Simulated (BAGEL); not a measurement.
# ZrO2 (SMILES [O]=[Zr]=[O]) in BAGEL

Aim: the energy of ZrO2.

The results are computed with BAGEL 1.2.2.

### Step 1. The molecule

The species is ZrO2 (3 atoms), meant as a singlet with charge 0. As SMILES, `[O]=[Zr]=[O]`. The coordinates come from a PBE0-D4/def2-TZVP relaxation.

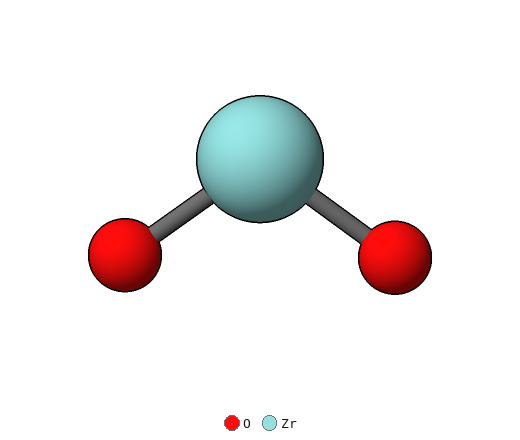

Viewed from a chosen angle; oxygen red, zirconium light teal.

### Step 2. The job

File input.json:

```json
{ "bagel": [

{
  "title": "molecule",
  "basis": "sto-3g.json",
  "df_basis": "sto-3g-autoaux.json",
  "geometry": [
    { "atom": "O", "xyz": [     1.23682575,     2.36688197,     0.73396963 ] },
    { "atom": "Zr", "xyz": [     0.65856955,    -0.91028107,     0.66480565 ] },
    { "atom": "O", "xyz": [    -1.89539530,    -1.45660090,    -1.39858630 ] }
  ]
},

{ "title": "hf" },

{ "title": "nevpt2", "nstate": 40, "nact": 2, "nclosed": 27, "maxiter": 200, "natocc": true, "ncore": 16, "istate": 2 }

]}
```

Started as:

```sh
$ BAGEL_NUM_THREADS=1 BAGEL input.json > input.out
```

What it wrote:

```text
* using 1 threads per process

  ===============================================================
  ===============================================================

  *** Geometry ***

  { "atom" : "O", "xyz" : [      1.236826,      2.366882,      0.733970 ] },
  { "atom" : "Zr", "xyz" : [      0.658570,     -0.910281,      0.664806 ] },
  { "atom" : "O", "xyz" : [     -1.895395,     -1.456601,     -1.398586 ] },

  Number of auxiliary basis functions:      480

  Since a DF basis is specified, we compute 2- and 3-index integrals:
    o Being stored without compression. Storage requirement is 0.005 GB

  Number of basis functions:       37
  Number of electrons      :       56

    * METHOD: MOLECULE                             0.12

  *** RHF ***

  === Nuclear Repulsion ===
   204.1682182194

      * DIIS with orbital gradients will be used.

  === RHF iteration (sto-3g.json) ===
      0      -3650.44436847          0.03324921           0.03
      1      -3647.67920645          0.11287441           0.02
      2      -3650.90477383          0.00349714           0.02
      3      -3650.91216054          0.00129329           0.02
      4      -3650.91404536          0.00060612           0.02
      5      -3650.91456149          0.00016015           0.02
      6      -3650.91460110          0.00007568           0.02
      7      -3650.91461193          0.00003626           0.02
      8      -3650.91461285          0.00002523           0.02
      9      -3650.91461344          0.00000722           0.02
     10      -3650.91461348          0.00000476           0.02
     11      -3650.91461349          0.00000144           0.02
     12      -3650.91461350          0.00000064           0.02
     13      -3650.91461350          0.00000032           0.02
     14      -3650.91461350          0.00000023           0.02
     15      -3650.91461350          0.00000010           0.02
     16      -3650.91461350          0.00000007           0.02
     17      -3650.91461350          0.00000004           0.02
     18      -3650.91461350          0.00000001           0.03
     19      -3650.91461350          0.00000001           0.03
    * SCF iteration converged.

    * Permanent dipole moment:
           (   -1.274740,     1.761973,    -1.286691) a.u.

    * METHOD: HF                                   0.61

    * freezing 16 orbitals
  ---------------------------
      CASSCF calculation
  ---------------------------

    * nstate   :     40
    * nclosed  :     27
    * nact     :      2
    * nvirt    :      8
  === CASSCF iteration (sto-3g.json) ===

    * Using the second-order algorithm

  ERROR: EXCEPTION RAISED:  FCI::generate_guess produced an invalid determinant.  Check the number of states being requested.
```

Wall time 0.89 s (1 thread of Arm Neoverse V2, shared host).

### Step 3. Reading the log

The job stopped with an error part of the way.

The telling line is `ERROR: EXCEPTION RAISED:  FCI::generate_guess produced an invalid determinant.  Check the number of states being requested.`. The cause is that more states are asked for than the space holds.
